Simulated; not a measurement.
**CF₂InN: single-point calculation**

The run: single-point calculation of CF₂InN, SMILES N#[C][In]([F])[F]. Method and program: RPA (PBE)/def2-SVP, RKS, core potentials def2-SVP.

The geometry was optimised with wB97X-V/def2-SVP.

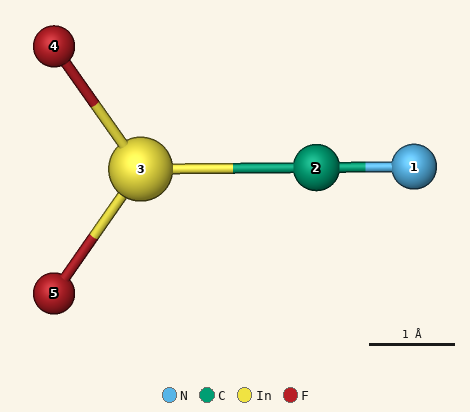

The structure as given in the input (ball-and-stick view, seen at a tilt; atoms are numbered from 1 in the order of the input). Sticks mark near contacts.

Key numbers

- outcome: converged
- total energy: −481.218545 hartree
- SCF energy: −482.171262 hartree
- correlation energy: −1.088394 hartree
- basis functions: 82
- SCF solution under orbital rotations: stable
- hardware: 1 thread of Arm Neoverse V2, 24 GiB of memory available, shared host
- wall time: 3.3 s
- peak memory: 0.15 GiB

Input
```yaml
crystal:
  periodic: [false, false, false]
  atoms:
    - {symbol: N, position_ang: [1.298968, -1.593364, 1.590762]}
    - {symbol: C, position_ang: [0.722256, -0.887055, 0.875339]}
    - {symbol: In, position_ang: [-0.316027, 0.384542, -0.412663]}
    - {symbol: F, position_ang: [-1.890197, -0.188995, -1.375675]}
    - {symbol: F, position_ang: [0.234901, 2.211273, -0.719062]}
basis:
  gaussian:
    orbitals: def2-SVP
hamiltonian:
  xc: {name: PBE}
correlation:
  method: rpa
  frozen_orbitals: {C: 1, F: 1, In: 4, "N": 1}
```

Command:
```bash
dft run run.yaml --threads 1 --pin off --max-ram 3480MiB --events-out events.jsonl --progress --plain --runs-dir runs
```

Log
```
Functional definition: PBE
  name "PBE"
  parameter kappa = 0.804
  parameter beta = 0.06672455060314922
  exchange = pbe_x(kappa = kappa, mu = beta*pi^2/3)
  correlation = pbe_c(beta = beta)
881 factors; integrals over basis functions are off by at most 7.8e-4 eV
mean field evaluation 1: about -13110.6914 eV, gradient 6.9e1 eV
mean field evaluation 2: about -13110.6888 eV, gradient 6.9e1 eV
mean field evaluation 4: about -13117.9931 eV, gradient 3.2e1 eV
mean field evaluation 8: about -13120.5526 eV, gradient 3.6e-1 eV
mean field evaluation 16: about -13120.5484 eV, gradient 4.5e-4 eV
mean field -13120.54840353 eV, -482.1712604026 hartree, gradient 2.0e-6 eV, S^2 0.000000; 0 other end points of the search recorded, 0 dependent functions left out
8 core orbitals not correlated: weight in the atoms' cores, before any rotation towards them, 1.000 or more for the frozen orbitals, at most 0.000 for the correlated occupied ones
reference -13065.00697195 eV, -480.1301504394 hartree; 18, 18 occupied and 56, 56 virtual orbitals, 881 factors
Total energy: -13094.62368365 eV, -481.2185445196 hartree
```
